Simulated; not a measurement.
# Pulling apart: 1-atom Al bridge, between Al (111) faces with pyramids, part 7 of 7

Aim: conductance and force as the electrodes are drawn apart.

DFT PBE, plane waves, PAW; relaxation of a junction, electrodes held but for their tips (the session's first sound run).

So far, conductance of the junction (G₀): step 3 (transmission, displacement 0 Å) 1.01; step 9 (displacement 0.9 Å) 0.987; step 11 (displacement 1.2 Å) 0.590; step 13 (displacement 1.5 Å) 0.344; step 15 (displacement 1.9 Å) 0.160.

## (18) The open system, displacement 2.4 Å

This step: DFT PBE, plane waves, PAW; transmission of a junction between electrodes.

The transmission is computed for this geometry in the same way.

input.yaml

```yaml
crystal:
  lattice:
    - [8.570134188, 0.0, 0.0]
    - [4.285067094, 7.4219539206, 0.0]
    - [0.0, 0.0, 28.2079869883]
  atoms:
    - { symbol: Al, position: [0.722222222, 0.722222222, 0.0] }
    - { symbol: Al, position: [0.722222222, 0.055555556, 0.0] }
    - { symbol: Al, position: [0.722222222, 0.388888889, 0.0] }
    - { symbol: Al, position: [0.055555556, 0.722222222, 0.0] }
    - { symbol: Al, position: [0.0555555557, 0.0555555557, 0.0] }
    - { symbol: Al, position: [0.0555555557, 0.3888888887, 0.0] }
    - { symbol: Al, position: [0.388888889, 0.722222222, 0.0] }
    - { symbol: Al, position: [0.3888888887, 0.0555555557, 0.0] }
    - { symbol: Al, position: [0.388888889, 0.388888889, 0.0] }
    - { symbol: Al, position: [0.8333333333, 0.8333333333, 0.082689173] }
    - { symbol: Al, position: [0.833333333, 0.166666667, 0.082689173] }
    - { symbol: Al, position: [0.833333333, 0.5, 0.082689173] }
    - { symbol: Al, position: [0.166666667, 0.833333333, 0.082689173] }
    - { symbol: Al, position: [0.1666666667, 0.1666666667, 0.082689173] }
    - { symbol: Al, position: [0.166666667, 0.5, 0.082689173] }
    - { symbol: Al, position: [0.5, 0.833333333, 0.082689173] }
    - { symbol: Al, position: [0.5, 0.166666667, 0.082689173] }
    - { symbol: Al, position: [0.5, 0.5, 0.082689173] }
    - { symbol: Al, position: [0.944444444, 0.944444444, 0.165378344] }
    - { symbol: Al, position: [0.944444444, 0.277777778, 0.165378344] }
    - { symbol: Al, position: [0.944444444, 0.611111112, 0.165378344] }
    - { symbol: Al, position: [0.277777778, 0.944444444, 0.165378344] }
    - { symbol: Al, position: [0.277777778, 0.277777778, 0.165378344] }
    - { symbol: Al, position: [0.277777778, 0.611111111, 0.165378344] }
    - { symbol: Al, position: [0.611111112, 0.944444444, 0.165378344] }
    - { symbol: Al, position: [0.611111111, 0.277777778, 0.165378344] }
    - { symbol: Al, position: [0.611111111, 0.611111111, 0.165378344] }
    - { symbol: Al, position: [0.3872427434, 0.3872427434, 0.2413011384] }
    - { symbol: Al, position: [0.7255145132, 0.3872427434, 0.2413011384] }
    - { symbol: Al, position: [0.3872427434, 0.7255145132, 0.2413011384] }
    - { symbol: Al, position: [0.5, 0.5, 0.3131544439] }
    - { symbol: Al, position: [0.5, 0.5, 0.4097578416] }
    - { symbol: Al, position: [0.5, 0.5, 0.6006061397] }
    - { symbol: Al, position: [0.6121593148, 0.6121593148, 0.6753490672] }
    - { symbol: Al, position: [0.2756813704, 0.6121593148, 0.6753490672] }
    - { symbol: Al, position: [0.6121593148, 0.2756813704, 0.6753490672] }
    - { symbol: Al, position: [0.388888889, 0.388888889, 0.751932483] }
    - { symbol: Al, position: [0.388888889, 0.722222222, 0.751932483] }
    - { symbol: Al, position: [0.3888888887, 0.0555555557, 0.751932483] }
    - { symbol: Al, position: [0.722222222, 0.388888889, 0.751932483] }
    - { symbol: Al, position: [0.722222222, 0.722222222, 0.751932483] }
    - { symbol: Al, position: [0.722222222, 0.055555556, 0.751932483] }
    - { symbol: Al, position: [0.0555555557, 0.3888888887, 0.751932483] }
    - { symbol: Al, position: [0.055555556, 0.722222222, 0.751932483] }
    - { symbol: Al, position: [0.0555555557, 0.0555555557, 0.751932483] }
    - { symbol: Al, position: [0.5, 0.5, 0.834621656] }
    - { symbol: Al, position: [0.5, 0.833333333, 0.834621656] }
    - { symbol: Al, position: [0.5, 0.166666667, 0.834621656] }
    - { symbol: Al, position: [0.833333333, 0.5, 0.834621656] }
    - { symbol: Al, position: [0.8333333333, 0.8333333333, 0.834621656] }
    - { symbol: Al, position: [0.833333333, 0.166666667, 0.834621656] }
    - { symbol: Al, position: [0.166666667, 0.5, 0.834621656] }
    - { symbol: Al, position: [0.166666667, 0.833333333, 0.834621656] }
    - { symbol: Al, position: [0.1666666667, 0.1666666667, 0.834621656] }
    - { symbol: Al, position: [0.611111111, 0.611111111, 0.917310827] }
    - { symbol: Al, position: [0.611111112, 0.944444444, 0.917310827] }
    - { symbol: Al, position: [0.611111111, 0.277777778, 0.917310827] }
    - { symbol: Al, position: [0.944444444, 0.611111112, 0.917310827] }
    - { symbol: Al, position: [0.944444444, 0.944444444, 0.917310827] }
    - { symbol: Al, position: [0.944444444, 0.277777778, 0.917310827] }
    - { symbol: Al, position: [0.277777778, 0.611111111, 0.917310827] }
    - { symbol: Al, position: [0.277777778, 0.944444444, 0.917310827] }
    - { symbol: Al, position: [0.277777778, 0.277777778, 0.917310827] }
kpoints:
  mp_grid: { grid: [4, 4, 1] }
scf:
  occupations: { method: fermi_dirac, width: 0.1 }
hamiltonian:
  xc: pbe
output:
  transmission:
    leads: [[54, 0]]
    e_range: [-0.42, 0.42]
    de: 0.035
    kmesh: [4, 4]
  write_potential: true
  write_density: true
  volumetric_format: npy
```

Launch:

```sh
$ dft run input.yaml --threads 16 --pin off --max-ram 61440MiB --backend cuda --events-out ev --progress --plain --runs-dir out --max-vram 78GiB
```

Numbers of over 12 decimals in the logs are rounded to 6 here.

What it wrote:

```text
[...]
Crystal: 63 atoms, lattice volume = 1794.229 Å³
Basis set: ecut = 420 eV, 35129 PW (Γ)
Bands: 158, of which v1, the nominal top of the filled ones, is band 95 counted from 1 (94 counted from 0)
Symmetry: 6 space group operations
[...]
k-points: 4 of 16 (time reversal used)
[...]
SCF converged after 7 iterations
[...]
--- Transmission ---
  basis      : 559 plane waves across, 35 finite elements along
  points     : 4, standing for a mesh of 4 x 4
  on the GPU : 4 of these points
[...]
filled         : 0.7 meV under the level at which it is neutral
    channels       : 1.206250e1 a spin
[...]
junction   : crystal 0 to crystal 0, -0.47 to 25.41 Å
    transmission   : 5.963740e-2 a spin
[...]
resistance     : 1.3651e-1 Ω µm² beyond half of each lead's own
```

Run time: 38 s. Hardware: 1 × NVIDIA GB200 with 16 threads of Arm Neoverse V2, shared host; peak memory 4.6 GiB.

The transmission, one spin by energy, zero at the Fermi level:

```
energy (eV)  transmission, one spin
     -0.420                  0.0847
     -0.315                  0.0775
     -0.245                  0.0723
     -0.140                  0.0658
     -0.035                  0.0645
      0.000                  0.0596
      0.035                  0.0559
      0.140                  0.0507
      0.245                  0.0510
      0.315                  0.0516
      0.420                  0.0479
```

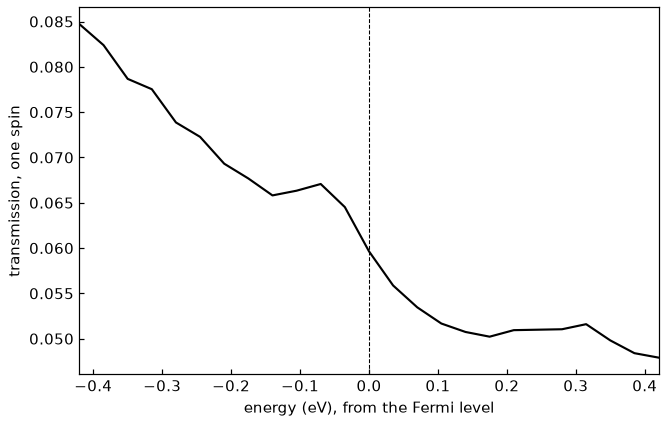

Transmission, one spin against energy.

The conductance is 0.0598 G₀. The conductance is 0.37 times that of the last run that gave one. The lead's Hamiltonian steps by 21.6 meV, which the program lets pass, though it counts in the error estimate. The largest term of the program's error estimate is 31 %, from the k-mesh.

## (19) Side by side

Times are for 1 × NVIDIA GB200 with 16 threads of Arm Neoverse V2, shared host. The series side by side:

```
no.  displacement (Å)  conductance at 300 K (G₀)  time  memory (GiB)
  1                 0                      1.013  91 s           7.7
  2               0.3                      1.096  91 s           6.6
  3               0.6                      1.087  85 s           6.6
  4               0.9                     0.9874  83 s           7.4
  5               1.2                     0.5897  86 s           7.1
  6               1.5                     0.3439  39 s           4.7
  7               1.9                     0.1604  38 s           4.8
  8               2.4                    0.05984  38 s           4.6
```

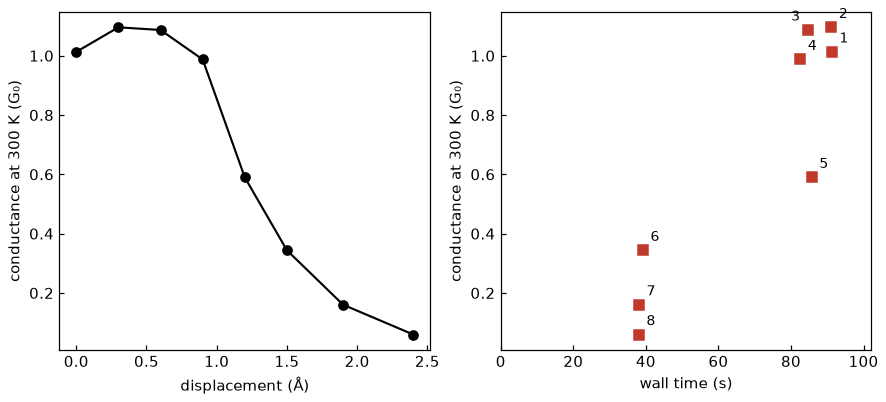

The series as plots; the last panel sets the first result against cost, with the runs numbered as in the table.

The runs together. The transmission by energy, zero at the Fermi level:

```
energy (eV)      0    0.3    0.9    1.2    1.9     2.4
     -0.420  0.740  0.879  0.995  0.724  0.230  0.0847
     -0.350  0.753  0.911  0.996  0.700  0.214  0.0787
     -0.280  0.813  0.947  0.993  0.674  0.201  0.0739
     -0.175  0.896   1.01  0.993  0.642  0.183  0.0677
     -0.105   1.01    1.1   1.01  0.633  0.179  0.0663
     -0.035  0.960   1.05  0.983  0.610  0.172  0.0645
      0.000  0.987   1.07  0.986  0.591  0.160  0.0596
      0.035   1.04   1.12  0.985  0.570  0.150  0.0559
      0.105   1.18   1.23  0.990  0.543  0.139  0.0517
      0.175   1.36   1.37   1.03  0.537  0.135  0.0502
      0.280   1.80   1.75   1.25  0.567  0.136  0.0510
      0.350   2.11   2.06   1.45  0.577  0.132  0.0498
      0.420   2.48   2.48   1.89  0.606  0.128  0.0479
```

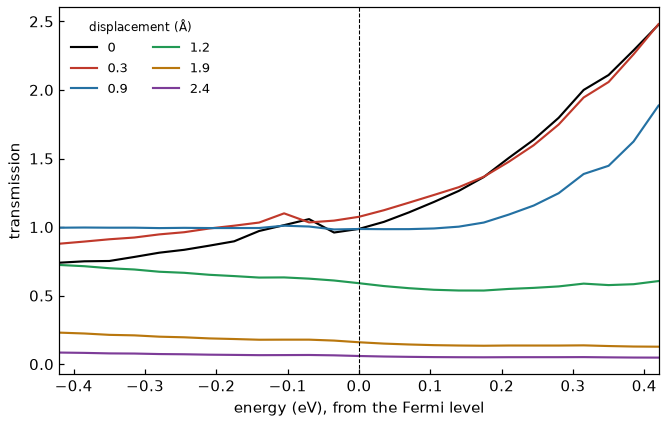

Transmission, plotted against energy.

## (20) Results

```
conductance at 0 Å                                              : 1.01 G₀
conductance at 0.3 Å                                            : 1.10 G₀
conductance at 0.6 Å                                            : 1.09 G₀
conductance at 0.9 Å                                            : 0.987 G₀
conductance at 1.2 Å                                            : 0.590 G₀
conductance at 1.5 Å                                            : 0.344 G₀
conductance at 1.9 Å                                            : 0.160 G₀
conductance at 2.4 Å                                            : 0.0598 G₀
largest mean force between two steps, from the relaxed energies : 0.95 nN
```

In words: Along the trace the conductance goes from 1.01 G₀ to 0.0598 G₀, with a maximum of 1.10 G₀ on the way. The mean force, from the relaxations' energies at zero smearing, peaks at 0.95 nN between 0.6 and 0.9 Å and falls to 0.18 nN by the last step, so the contact gives way after its peak and the current then tunnels. From the first step to the last, the distance that grows most is that between a tip atom and the bridge, from 2.79 to 5.38 Å. Only 9 atoms are free. On the relaxations' thin mesh such forces are good to some tenths of a nN. Each step is relaxed from the one before without thermal motion; a real trace also samples thermal rearrangements. Transport is coherent and elastic here: the atoms are frozen, so scattering by vibrations plays no part. The free region is short: held atoms still bear up to 0.5 eV/Å after a relaxation. In 5 runs the program finds the step of the lead's Hamiltonian too large, so longer leads may change the transmission. One term of the program's error estimate for a conductance, of a junction or of the perfect wire, exceeds 1000 % in this session. A cell with an odd number of electrons ran without spin; a level of the scatterer near the Fermi level could split if spin were allowed.

[Logs are printed without paths, hosts, clocks, repeated set-up lines and the standing remarks that a program may print on its own settings, such as how far it seeks lower states.]

[Hosts, paths, dates, database ids (printed as entryN), source tags and the programs' standing remarks are cut or masked in the printed files.]
